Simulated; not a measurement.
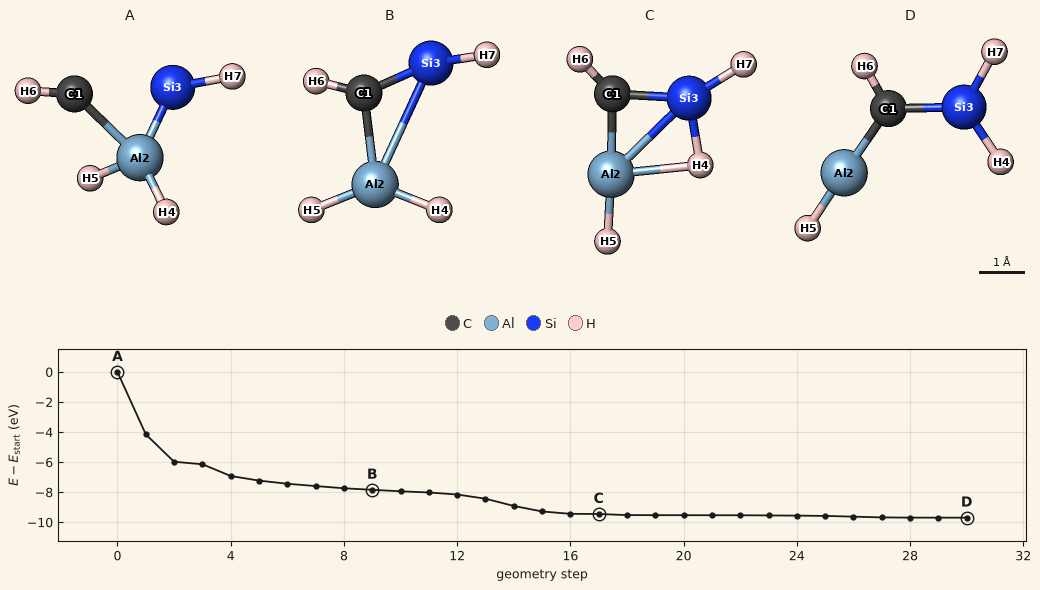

Frames of a relaxation of CH4AlSi (charge +1), marked on the history of the run. A ball-and-stick model, seen face on.

Method: RKS PBE-D4/def2-SVP. Set-up: force threshold 0.03 eV/Å; at most 250 steps.

Q: Describe the path.

A: The largest moves after the best rigid fit, 1.82 Å, are those of Al2 and H5. Largest moves by element: Al 1.82 Å, H 1.81 Å, Si 0.93 Å, C 0.87 Å. Among the contacts that change: Al2–H4 1.520 → 3.634 Å, Si3–H4 3.000 → 1.492 Å, Al2–Si3 1.789 → 3.224 Å, C1–Si3 2.312 → 1.747 Å. New bonds form: C1–Si3 (2.31 → 1.75 Å), Si3–H4 (3.00 → 1.49 Å). Bonds break: Al2–H4 (1.52 → 3.63 Å), Al2–Si3 (1.79 → 3.22 Å). Among the angles between lasting bonds that change: C1–Al2–H5 76.4° → 178.9°, Al2–C1–H6 140.0° → 116.5°. Over 30 geometry steps the energy falls by 9.688 eV. The largest force component goes from 15 to 0.019 eV/Å. The run took of the order of 40 core-seconds on a shared host. From step 0 to 9: H5 moves most (1.19 Å), energy −7.834 eV. From step 9 to 17: H5 moves most (0.98 Å), energy −1.608 eV. From step 17 to 30: H4 moves most (1.11 Å), energy −0.245 eV.

Hardware used: 2 threads of Intel Xeon at 2.3 GHz. The machine was shared, and the program was a development build.
